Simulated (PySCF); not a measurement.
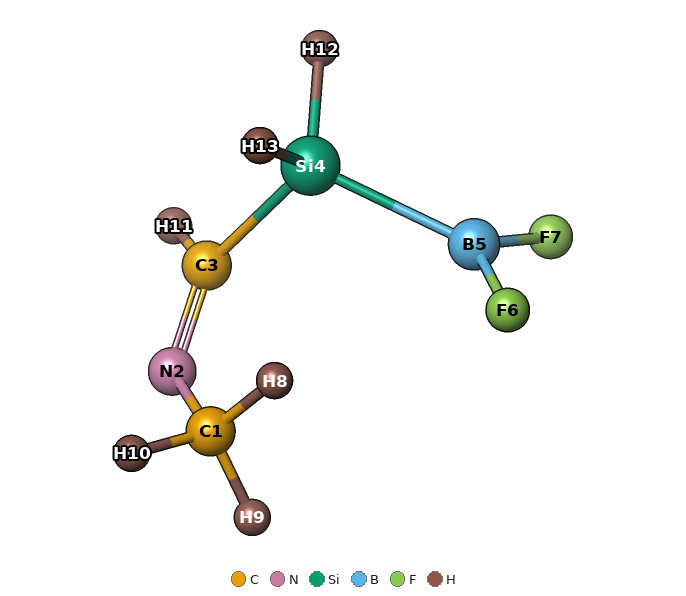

The geometry was computed by an optimisation with PBE0-D3(BJ)/def2-SVP. No frequency run is at hand to confirm it as a minimum. Method: B3LYP/pcJ-1 indirect spin-spin coupling, non-relativistic, gas phase (PySCF 2.14.0). Isotopes: 11B, 13C, 19F, 1H, 15N, 29Si.

Give the spin–spin coupling constants of these pairs, with the number of bonds between them: Si4/H13, B5/F6, N2/H8, C3/B5, Si4/F6, N2/H13, N2/H12.

```json
{"pair": "Si4, H13", "bonds apart": "1", "J (Hz)": "−214.0"}
{"pair": "B5, F6", "bonds apart": "1", "J (Hz)": "−207.7"}
{"pair": "N2, H8", "bonds apart": "2", "J (Hz)": "1.3"}
{"pair": "C3, B5", "bonds apart": "2", "J (Hz)": "1.3"}
{"pair": "Si4, F6", "bonds apart": "2", "J (Hz)": "−70.5"}
{"pair": "N2, H13", "bonds apart": "3", "J (Hz)": "−1.7"}
{"pair": "N2, H12", "bonds apart": "3", "J (Hz)": "−1.1"}
```

Density functionals are unreliable for couplings to fluorine, so those rows may be far off.

Timing: the B3LYP/pcJ-1 indirect spin-spin coupling run behind this (13 atoms in its input) took 71 s (wall time) on one thread of Arm Neoverse V2, with a peak memory of 1 GiB. The host was shared with other jobs.
